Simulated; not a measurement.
**CH5Al2Cl: atomisation energy from a Python script**

How much energy holds CH5Al2Cl together? A script is to give an atomisation energy; the system is CH5Al2Cl.

Program: an electronic-structure code through its Python package. Level of theory: r2SCAN0/cc-pVDZ. These are calculated values, not measurements.

### 1 The system

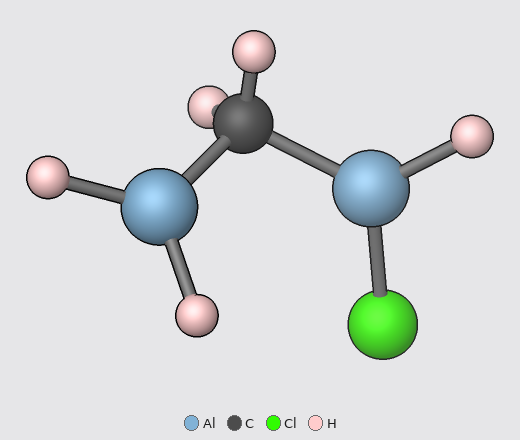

The starting structure, viewed from a chosen angle; aluminium light blue, carbon dark grey, chlorine green, hydrogen pink.

No structure file is read: the coordinates are typed or built in the script.

### 2 Script

The input, ch5al2cl.py:

```python
from collections import Counter
import logging
import sys

import dft as az

logging.basicConfig(stream=sys.stdout, format="%(name)s: %(message)s")
log = logging.getLogger("run")
log.setLevel(logging.INFO)


def energy(molecule, charge=0, unpaired=0):
    calc = molecule.calculation().basis(gaussian="cc-pVDZ").functional("r2scan0")
    if charge:
        calc = calc.charge(charge)
    if unpaired:
        calc = calc.spin("collinear", total=unpaired)
    return calc.run(threads=1).report["free_energy_ev"]


def main() -> None:
    molecule = (
        az.Crystal.molecule()
        .atom("Al", [-0.216, 0.8827, -1.3375])
        .atom("C", [0.5077, -0.6192, -0.3603])
        .atom("Al", [0.0002, -0.4741, 1.5543])
        .atom("Cl", [-2.0174, -0.4333, 2.1739])
        .atom("H", [-0.0295, 1.0547, -2.9408])
        .atom("H", [-1.1308, 2.0382, -0.5744])
        .atom("H", [1.6422, -0.6056, -0.4635])
        .atom("H", [0.1444, -1.5452, -0.7797])
        .atom("H", [1.1877, -0.3445, 2.7111])
    )

    unpaired = {"Al": 1, "C": 2, "Cl": 1, "H": 1}
    counts = Counter(site.symbol for site in molecule.cartesian_sites)
    atom_energy = {s: energy(az.Crystal.molecule().atom(s, (0, 0, 0)), 0, unpaired[s]) for s in counts}
    whole = energy(molecule, 0, 0)
    for s, e in atom_energy.items():
        log.info(f"{s:2s} x{counts[s]}  {e:14.5f} eV")
    log.info(f"CH5Al2Cl: {whole:.5f} eV")
    split = sum(counts[s] * e for s, e in atom_energy.items()) - whole
    log.info(f"atomisation energy (no zero-point term): {96.485332 * split:.1f} kJ/mol, {split / sum(counts.values()):.3f} eV an atom")


if __name__ == "__main__":
    main()
```

### 3 Running it

Started as:

```console
$ python ch5al2cl.py
```

What it wrote:

```text
run: Al x2     -6594.02386 eV
run: C  x1     -1029.34840 eV
run: Cl x1    -12520.21662 eV
run: H  x5       -13.58463 eV
run: CH5Al2Cl: -26832.99678 eV
run: atomisation energy (no zero-point term): 2649.6 kJ/mol, 3.051 eV an atom
```

Wall time 4.6 s (1 thread of Intel Xeon 6975P-C (Granite Rapids), shared host); peak memory 0.27 GiB.

Lines on the test bed's own set-up are left out of the output.

### 4 Run by run

One row for each of the 5 runs:

```
run    system  unpaired or total moment  energy (eV)  <S²>  SCF cycles  CPU time (s)
  1        Al                         1   -6594.0239  0.76          12          0.33
  2         C                         2   -1029.3484  2.00          11          0.19
  3        Cl                         1  -12520.2166  0.75          12          0.32
  4         H                         1     -13.5846  0.75           6          0.12
  5  CH5Al2Cl                   not set  -26832.9968  0.00          16           3.3
```

Totals carry meaning only in balanced differences at one level of theory.

### 5 Results

```
                         quantity          value
atomisation energy, no zero point  2649.6 kJ/mol
                    runs compared              5
```

What this shows: Zero-point motion and spin-orbit terms of the atoms are left out, and both would lower it. 2649.6 kJ/mol from the electronic energies, without the zero-point term. What to keep in mind:
- The geometry is a force-field or estimated start, not a minimum of this method, and the basis set is short of its limit. All parts are taken at fixed geometry, without zero-point energy.
- For Al to Cl the sets with a tight d function, cc-pV(X+d)Z, are usual.
